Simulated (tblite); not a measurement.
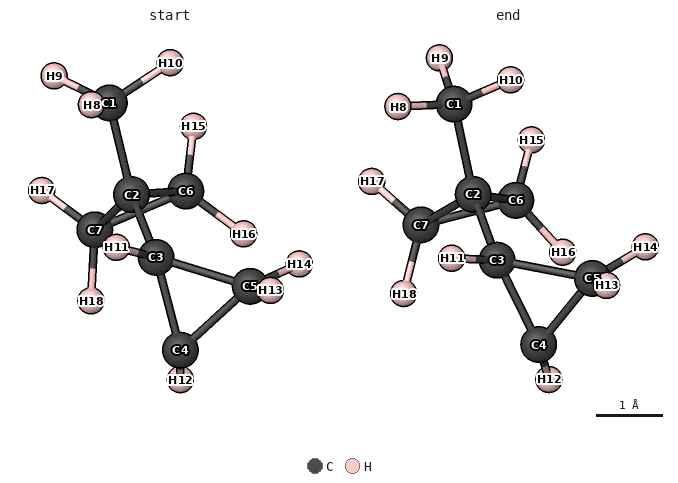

The structure of C$_{7}$H$_{11}$ (multiplicity 2) before (left) and after (right) a relaxation, at one scale.

Style: ball-and-stick. Shown from a free direction.

These are results of GFN2-xTB geometry optimisation, gas phase in tblite, not measurements. 

What changed between the two?

Answer. After 69 geometry steps the energy has fallen by 12.7 kcal/mol. The largest moves after the best rigid fit, 0.77 Å, are those of H9 and H10. Largest moves by element: H 0.77 Å, C 0.34 Å. Near-neighbour distances that change, for instance: C7–H17 1.120 → 1.080 Å, C6–H15 1.114 → 1.080 Å, C4–H12 1.102 → 1.069 Å, C4–C5 1.494 → 1.461 Å. Among the angles between lasting bonds that change: C5–C4–H12 120.5° → 131.0°, C3–C4–H12 122.9° → 132.1°, C1–C2–C6 110.8° → 118.3°. Groups turn about C1–C2 by about 45°, C2–C3 by about 20°.
